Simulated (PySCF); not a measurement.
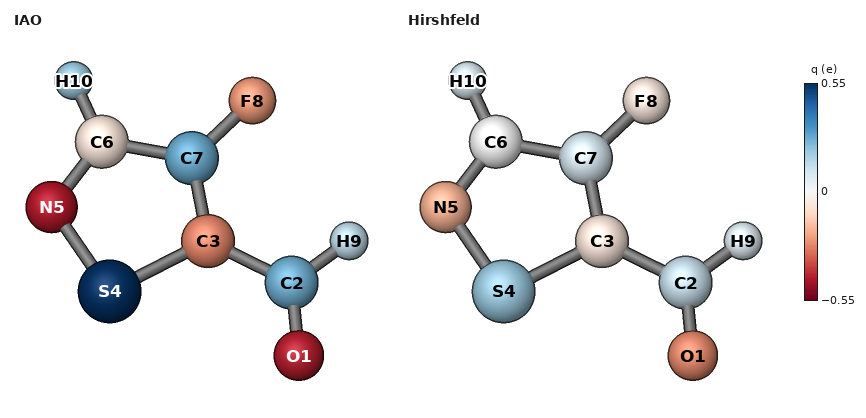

Atomic charges of one calculation by 2 schemes, on one colour scale. The geometry was computed by an optimisation with PBE0-D3(BJ)/def2-SVP. No frequency run is at hand to confirm it as a minimum. Level of theory: PBE0/pcSseg-1 in acetone (IEF-PCM) (PySCF 2.14.0).

Which scheme gives the most polar picture (largest mean size of the charges)?

The IAO charges are the largest in size here.

On which atom do the schemes disagree most?

On S4 (from 0.20 to 0.55 e).

List the charges (e), one line for each set of equivalent atoms.

```
atom    IAO  Hirshfeld
  O1  −0.43      −0.26
  C2   0.26       0.12
  C3  −0.26      −0.06
  S4   0.55       0.20
  N5  −0.44      −0.19
  C6  −0.06       0.00
  C7   0.27       0.09
  F8  −0.23      −0.05
  H9   0.14       0.07
 H10   0.20       0.09
```

Cost: the PBE0/pcSseg-1 NMR shielding run behind this (10 atoms in its input) took 26 s of wall time on one thread (processor not recorded).
